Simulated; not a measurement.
# H5OPSi (SMILES OP[SiH3]): what the fields show

```xyz
8

O    -1.1141    0.2839   -1.5329
P    -0.4296    1.1634   -0.2245
Si    0.5636   -0.6226    0.8487
H    -2.0436    0.5747   -1.6128
H     0.8088    1.5723   -0.8541
H     1.5087   -0.0901    1.8906
H     1.3093   -1.5182   -0.0972
H    -0.5111   -1.4208    1.5263
```

All numbers below come from RKS BLYP/def2-SVP.

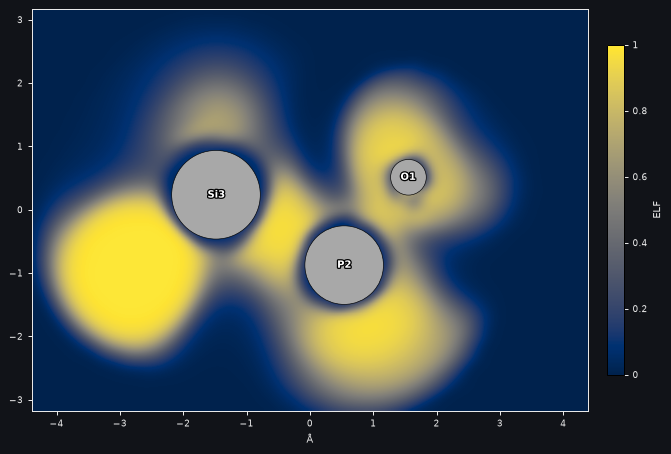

Figure 1. ELF on the plane of atoms O1, P2 and Si3. Grey discs cover the atomic cores.

### Describe what can be read from this map.

Atoms in the plane: O, P and Si.
P–O (1.72 Å): the ELF peaks at about 0.85 between the atoms; a shared but strongly polarised pair.
Si–P (2.31 Å): the ELF peaks at about 0.95 between the atoms, as expected for a shared electron pair.
The ELF also peaks beside P2 and O1, away from the bonds: lone-pair regions.

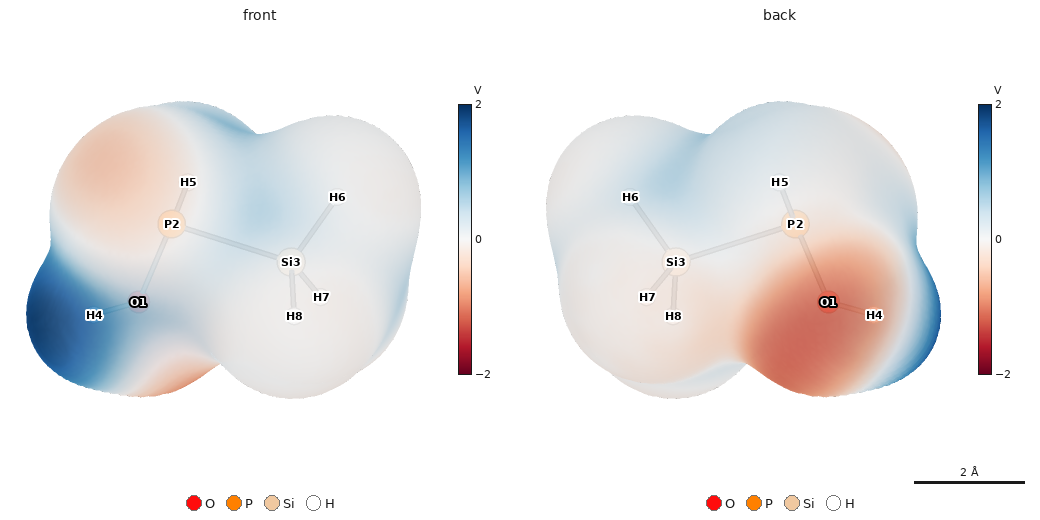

Figure 2. The molecular electrostatic potential painted on the density surface at 0.001 e/bohr³, seen from the front and from behind; the colour scale runs from red (negative) to blue (positive).

### Where is the surface potential most negative and most positive?

The most negative region (about −1.2 V) lies over O1, the most positive (about +1.9 V) over H4. O1 is a likely acceptor of a hydrogen bond.

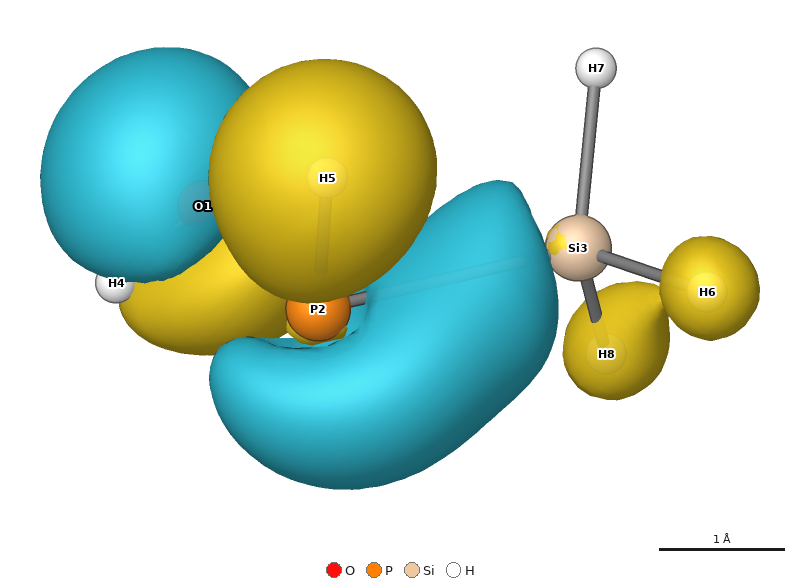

Figure 3. The HOMO−1 at ±0.1 Å⁻³ᐟ² (yellow and cyan are the two phases), seen from one side.

### Describe this orbital and give its energy.

Its weight (Hirshfeld) is mainly on O1 (about 50 %), P2 (about 20 %), H5 (about 10 %) and Si3 (about 5 %). Its energy is −6.47 eV.

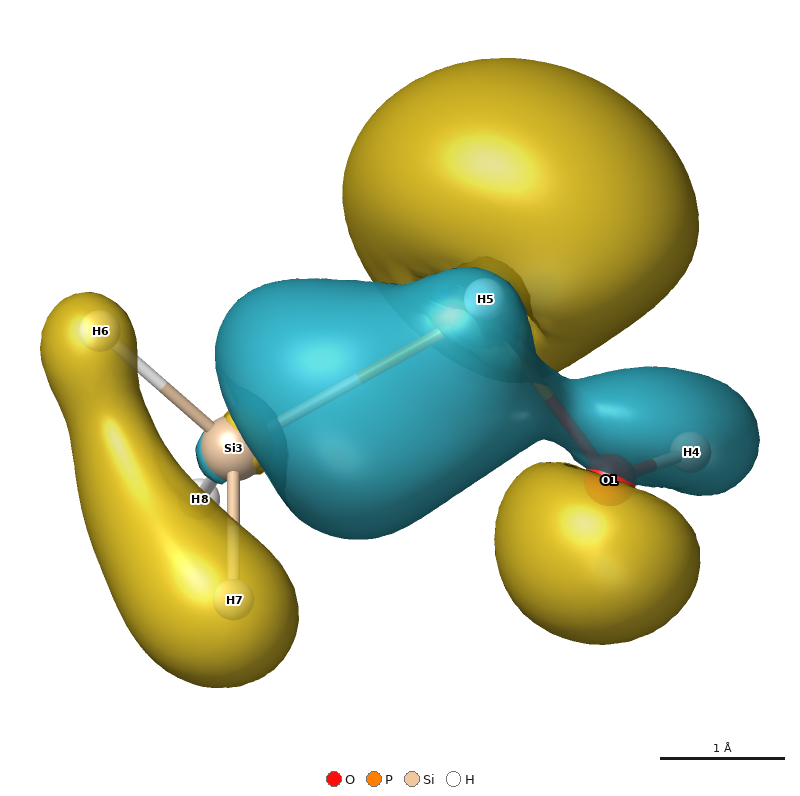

Figure 4. The HOMO at ±0.08 Å⁻³ᐟ² (yellow and cyan are the two phases), seen at an oblique angle.

### Where does this orbital lie, and at what energy?

Its weight (Hirshfeld) is mainly on P2 (about 60 %), O1 (about 20 %) and Si3 (about 15 %). Its energy is −5.68 eV.

Cost: the BLYP/def2-SVP relaxation behind this (8 atoms in its input) took 35 s of wall time on one thread of Intel Xeon Platinum 8259CL (Skylake/Cascade Lake). The command was `dft run input.yaml --threads 1 --pin off --max-ram 2048MiB --backend cpu --events-out ev --progress --plain --runs-dir out`. The host was shared, so the time is rough. The program was a development build.
